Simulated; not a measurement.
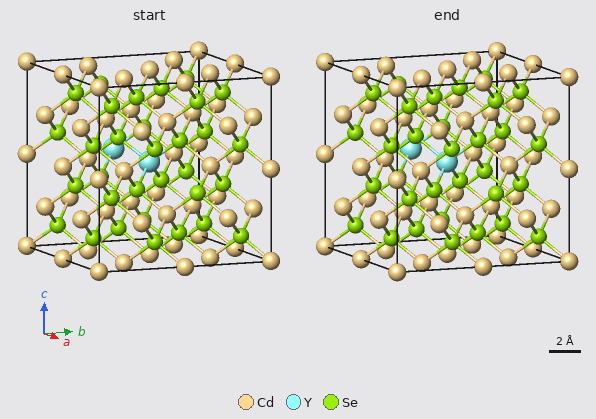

The structure of a defect cell of composition Cd30Y2Se32 before (left) and after (right) a relaxation, at one scale.

A ball-and-stick model of the cell of the calculation, seen slightly off an axis.

Level of theory: DFT, PBEsol, PAW, plane waves. Set-up: plane-wave cutoff 420 eV; k-point mesh 1 × 1 × 1; mesh shifted by (0.25, 0.25, 0.25); no spin polarisation; atoms relaxed in a fixed cell; force threshold 0.03 eV/Å; at most 80 steps.

> What changed between the two?

The energy falls by 0.544 eV per cell of the calculation in 3 geometry steps. The largest force component goes from 0.64 to 0.0064 eV/Å. The atom that moves furthest is a Cd atom (0.10 Å roughly along [1 1 −3]). Largest moves by element: Cd 0.10 Å, Se 0.10 Å, Y 0.06 Å. The lattice vectors keep their values. Among the contacts that change: Se–Y 2.579 → 2.706 Å, Cd–Se 2.686 → 2.599 Å, Cd–Se 2.588 → 2.673 Å, Se–Y 2.620 → 2.706 Å. Among the angles between lasting bonds that change: Cd–Se–Cd 107.8° → 111.7°, Cd–Se–Cd 109.0° → 112.5°, Se–Cd–Se 107.3° → 110.8°.

Time and hardware: the PBEsol relaxation behind this (64 atoms in its input) needed 10 s of wall time on one NVIDIA GB300 GPU, with 8 threads of Arm Neoverse V2. Launch command: `dft run in.yaml --threads 8 --pin off --max-ram 118750MiB --runs-dir r --events-out ev --progress --plain --backend cuda --devices 0,`. The host was shared, and the program was a development build.
